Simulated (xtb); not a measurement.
# SiN2H3Cl2 (SMILES [NH][Si](N)(Cl)Cl): GFN2-xTB

We compute a geometry optimisation of SiN2H3Cl2. 

Program for the calculation: xtb 6.7.1.

4 further runs of the same task are left out: 4 set aside as unsound or not needed.

## Step 1: Starting point

SiN2H3Cl2: 8 atoms, total charge 0, spin state doublet. As SMILES, `[NH][Si](N)(Cl)Cl`. All atoms were displaced at random from a relaxed shape. The run starts from this shape.

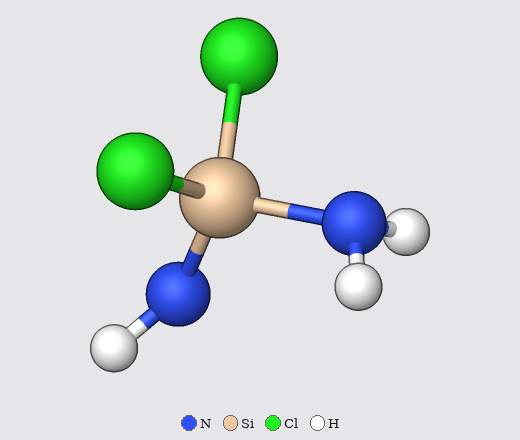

The structure, seen from a chosen angle (nitrogen blue, silicon light orange, chlorine green, hydrogen white).

## Step 2: A structure relaxation at GFN2-xTB

geom.xyz reads:

```xyz
8

N     -0.32501000     1.21880000     0.95067000
Si    -0.09303000     0.33594000    -0.42336000
N      0.15730000    -1.43982000    -0.07354000
Cl    -1.92704000     0.39828000    -1.52333000
Cl     1.51424000     0.76368000    -1.54635000
H      0.25971000     1.97835000     1.37634000
H     -0.60413000    -1.80755000     0.41292000
H      1.04624000    -1.66218000     0.40179000
```

Run with:

```sh
$ xtb --uhf 1 --opt tight --gfn 2 -P 1 -- geom.xyz > xtb.out
```

Output:

```text
* xtb version 6.7.1
[...]
          :  # basis functions                  41          :
[...]
          :  # electrons                        31          :
[...]
          :  Hamiltonian                  GFN2-xTB          :
[...]
          :  net charge                          0          :
          :  unpaired electrons                  1          :
[...]
   *** convergence criteria satisfied after 22 iterations ***
[...]
   *** GEOMETRY OPTIMIZATION CONVERGED AFTER 13 ITERATIONS ***
[...]
   *** convergence criteria satisfied after 3 iterations ***
[...]
         ::                     SUMMARY                     ::
         :::::::::::::::::::::::::::::::::::::::::::::::::::::
         :: total energy             -18.227691097571 Eh    ::
         :: gradient norm              0.000349385977 Eh/a0 ::
         :: HOMO-LUMO gap              7.225752558286 eV    ::
         ::.................................................::
         :: SCC energy               -18.335886539069 Eh    ::
         :: -> isotropic ES            0.042135125393 Eh    ::
         :: -> anisotropic ES          0.000450059120 Eh    ::
         :: -> anisotropic XC          0.003286168811 Eh    ::
         :: -> dispersion             -0.006618124786 Eh    ::
         :: repulsion energy           0.108195441498 Eh    ::
         :: add. restraining           0.000000000000 Eh    ::
         :: total charge              -0.000000000000 e     ::
         :::::::::::::::::::::::::::::::::::::::::::::::::::::
[...]
        16        1.2432           -0.4131820             -11.2433 (HOMO)
        17                         -0.1476405              -4.0175 (LUMO)
[...]
     #   Z          covCN         q      C6AA      α(0)
     1   7 N        1.682    -0.333    29.299     7.997
     2  14 Si       3.250     0.557   127.626    23.351
     3   7 N        2.541    -0.347    28.971     7.994
     4  17 Cl       0.807    -0.196   105.227    15.692
     5  17 Cl       0.806    -0.225   106.162    15.762
     6   1 H        0.861     0.188     1.171     1.695
     7   1 H        0.861     0.180     1.216     1.727
     8   1 H        0.861     0.177     1.230     1.737
[...]
     #   Z sym  total        # sym  WBO       # sym  WBO       # sym  WBO
 ---------------------------------------------------------------------------
     1   7 N    2.576 --     2 Si   1.335     6 H    0.943     3 N    0.156
     2  14 Si   4.361 --     1 N    1.335     3 N    1.031     4 Cl   0.999
                             5 Cl   0.979
     3   7 N    3.223 --     2 Si   1.031     8 H    0.961     7 H    0.961
                             1 N    0.156
     4  17 Cl   1.213 --     2 Si   0.999
     5  17 Cl   1.135 --     2 Si   0.979
     6   1 H    0.964 --     1 N    0.943
     7   1 H    0.968 --     3 N    0.961
     8   1 H    0.969 --     3 N    0.961
 ---------------------------------------------------------------------------
[...]
molecular dipole:
                 x           y           z       tot (Debye)
 q only:        0.260      -0.533       0.890
   full:        0.501      -0.661       0.751       2.845
molecular quadrupole (traceless):
[...]
          | TOTAL ENERGY              -18.227691097571 Eh   |
          | GRADIENT NORM               0.000349385977 Eh/α |
          | HOMO-LUMO GAP               7.225752558286 eV   |
           -------------------------------------------------
[...]
```

Standard error:

```text
normal termination of xtb
```

It also wrote xtbopt.xyz:

```text
8
 energy: -18.227691097571 gnorm: 0.000349385977 xtb: 6.7.1
N           -0.32124094832222        1.24985528050297        0.98106136061048
Si          -0.09905194064956        0.31169294122110       -0.39214341312233
N            0.13457386680196       -1.36830587590643       -0.02202046839648
Cl          -1.81305173422807        0.36195460501338       -1.45906250330249
Cl           1.49474032588112        0.80495287601938       -1.55072076756479
H            0.26318085957182        2.00316728931649        1.30115066991088
H           -0.63808731053980       -1.89966938484342        0.34437355108909
H            1.00721688148474       -1.67814773132347        0.37250157077565
```

Wall time 0.15 s (1 thread of Intel Xeon at 2.70GHz, shared host).

Steps, from the record of the run:

| step | energy from the first frame kept (eV) |
| --- | --- |
| 0 | 0.0000 |
| 1 | -0.2190 |
| 2 | -0.2562 |
| 3 | -0.2644 |
| 4 | -0.2671 |
| 5 | -0.2682 |
| 6 | -0.2689 |
| 7 | -0.2692 |
| 8 | -0.2692 |
| 9 | -0.2693 |
| 10 | -0.2693 |
| 11 | -0.2694 |
| 12 | -0.2694 |

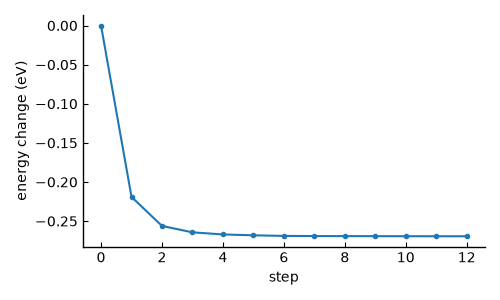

Energy along the run.

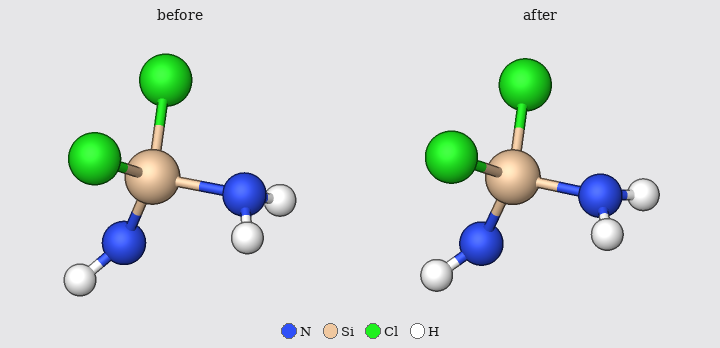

Before and after, at one scale.

After the run. Bond lengths: N1–Si2 1.678 Å, Si2–N3 1.736 Å, Si2–Cl4 2.020 Å, Si2–Cl5 2.031 Å, N1–H6 1.006 Å, N3–H7 1.007 Å, N3–H8 1.007 Å. Angles: N1–Si2–N3 112.6°, N1–Si2–Cl4 107.8°, N1–Si2–Cl5 115.8°, N3–Si2–Cl4 104.5°, N3–Si2–Cl5 104.5°, Cl4–Si2–Cl5 111.0°, Si2–N1–H6 127.0°, Si2–N3–H7 119.0°, Si2–N3–H8 119.9°, H7–N3–H8 111.1°.

## Step 3: Summary of results

At GFN2-xTB:

| quantity | value |
| --- | --- |
| total energy at the end | -18.22769 Eh |
| dipole moment | 2.85 D |
| HOMO energy (partly filled) | -11.24 eV |
| LUMO energy | -4.02 eV |
| dispersion energy | -17.38 kJ/mol |
| mean polarisability (D4 model) | 76.0 bohr³ |

**Reading.** At the final geometry: Bond lengths: N1–Si2 1.678 Å, Si2–N3 1.736 Å, Si2–Cl4 2.020 Å, Si2–Cl5 2.031 Å, N1–H6 1.006 Å, N3–H7 1.007 Å, N3–H8 1.007 Å. Angles: N1–Si2–N3 112.6°, N1–Si2–Cl4 107.8°, N1–Si2–Cl5 115.8°, N3–Si2–Cl4 104.5°, N3–Si2–Cl5 104.5°, Cl4–Si2–Cl5 111.0°, Si2–N1–H6 127.0°, Si2–N3–H7 119.0°, Si2–N3–H8 119.9°, H7–N3–H8 111.1°. The optimisation took 13 steps and changed the energy by -0.269 eV.
